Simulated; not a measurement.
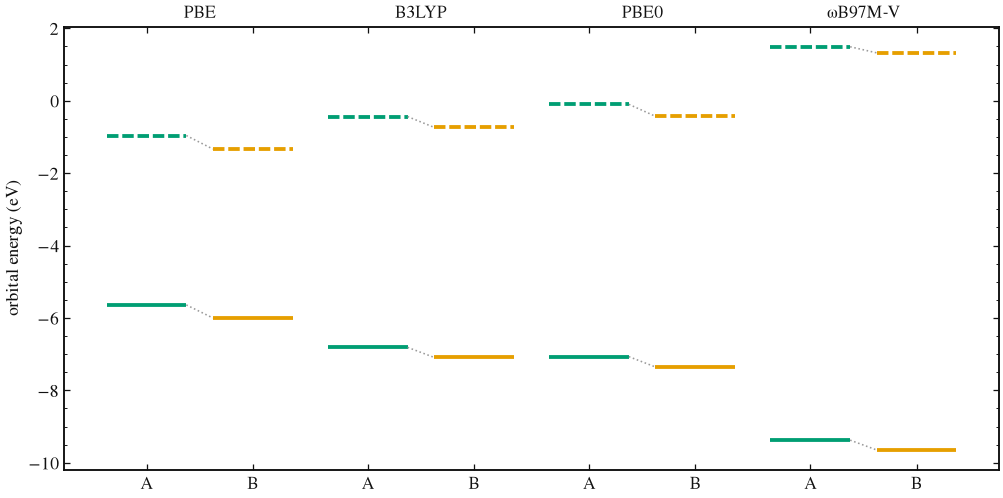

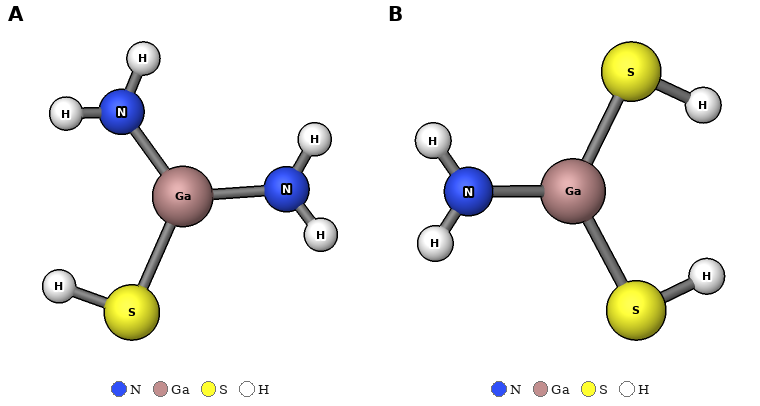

One change: A, GaN₂H₅S (SMILES [NH2][Ga]([NH2])[SH]), becomes B, GaNH₄S₂ (SMILES [NH2][Ga]([SH])[SH]). NH₂ on Ga is replaced by SH. HOMO (solid) and LUMO (dashed) computed in def2-TZVPP at PBE0-D4/def2-TZVP geometries, both minima by their frequencies, gas phase. Empty levels above zero depend strongly on the basis.

**What does the change do to HOMO and LUMO?**

PBE: the HOMO falls by 0.36 eV, the LUMO falls by 0.37 eV, and the separation goes from 4.68 to 4.67 eV. B3LYP: the HOMO falls by 0.28 eV, the LUMO falls by 0.30 eV, and the separation goes from 6.37 to 6.35 eV. PBE0: the HOMO falls by 0.29 eV, the LUMO falls by 0.33 eV, and the separation goes from 6.97 to 6.92 eV. ωB97M-V: the HOMO falls by 0.27 eV, the LUMO falls by 0.17 eV, and the separation goes from 10.87 to 10.97 eV.

**Do the functionals agree on the effect?**

They agree on the direction for both levels; the HOMO shift lies between −0.36 and −0.27 eV and the LUMO shift between −0.37 and −0.17 eV, while the separations themselves differ by up to 6.3 eV between functionals.
